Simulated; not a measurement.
# In3H3S3Br6 (charge +1): single-point calculation

System: In3H3S3Br6, charge +1, multiplicity 2.
Method: UHF/def2-TZVP.

The geometry comes from this level: PBE-D4/def2-SVP.

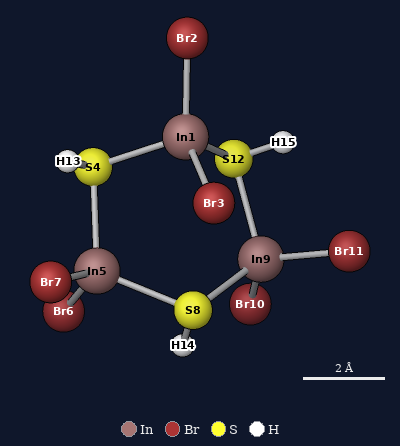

Fig. 1: The structure (ball-and-stick view, seen at a tilt; atoms are numbered from 1 in the order of the input). Sticks mark near contacts. Bond lengths as drawn: Br–In 2.49 to 2.51 Å, H–S 1.37 Å and In–S 2.58 to 2.61 Å.

**Input**
```yaml
crystal:
  periodic: [true, true, true]
  atoms:
    - {symbol: In, position_ang: [2.193888, -0.621505, -0.275327]}
    - {symbol: Br, position_ang: [4.379224, -1.720165, -0.754903]}
    - {symbol: Br, position_ang: [2.063516, 1.513588, 1.041600]}
    - {symbol: S, position_ang: [0.812728, -0.302150, -2.435213]}
    - {symbol: In, position_ang: [-0.986063, 1.430819, -1.681360]}
    - {symbol: Br, position_ang: [-3.172577, 0.566398, -2.543500]}
    - {symbol: Br, position_ang: [0.042599, 3.592726, -2.408791]}
    - {symbol: S, position_ang: [-1.381493, 1.533781, 0.875221]}
    - {symbol: In, position_ang: [-1.141114, -0.791498, 1.981710]}
    - {symbol: Br, position_ang: [-3.413557, -1.798576, 1.680605]}
    - {symbol: Br, position_ang: [-0.035982, -0.555179, 4.213792]}
    - {symbol: S, position_ang: [0.519972, -2.336669, 0.691812]}
    - {symbol: H, position_ang: [1.600237, 0.709798, -2.906730]}
    - {symbol: H, position_ang: [-2.723134, 1.317209, 0.687074]}
    - {symbol: H, position_ang: [1.241757, -2.538587, 1.834009]}
basis:
  gaussian: {orbitals: def2-TZVP, fitting: {mean_field: def2-universal-jkfit}}
total_charge: 1
magnetization: {spin_polarized: true, initial_magnetization: 1}
hamiltonian: {xc: {name: HF}}
scf: {lower_state_search: off}
```

Machine: 2 CPU threads, shared host.

Command:
```bash
dft run in.yaml --threads 2 --pin off --events-out ev --progress --plain --max-ram 32768MiB --backend cuda --devices 0, --max-vram 18GiB
```

**Log**
```
Error: YAML parse error: error: line 2 column 3: crystal: missing field `lattice` (a structure is typed as `lattice` and `atoms`, a molecule's as `atoms` in Å alone, or read from a run's directory, `checkpoint`)
 --> <input>:2:3
  |
1 | crystal:
2 |   periodic: [true, true, true]
  |   ^ crystal: missing field `lattice` (a structure is typed as `lattice` and `atoms`, a molecule's as `atoms` in Å alone, or read from a run's directory, `checkpoint`)
3 |   atoms:
4 |     - {symbol: In, position_ang: [2.193888, -0.621505, -0.275327]}
  |
```

**Outcome**

- outcome: refused by the program

**Diagnosis**

A setting was made wrong on purpose: periodic. The program refused the input: “YAML parse error: error: line 2 column 3: crystal: missing field `lattice` (a structure is typed as `lattice` and `atoms`, a molecule's as `atoms` in Å alone, or read from a run's directory, `checkpoint`) --> <input>:2:3 | 1 | crystal: 2 | periodic: [true, true, true] | ^ crystal: missing field `lattice` (a structure …”

Timing: the run behind this (15 atoms in its input) lasted 0.05 s of wall time on one NVIDIA H100 GPU, with 2 threads of AMD EPYC 7R13. The machine and GPU were shared, so the time is rough. The program was a development build.
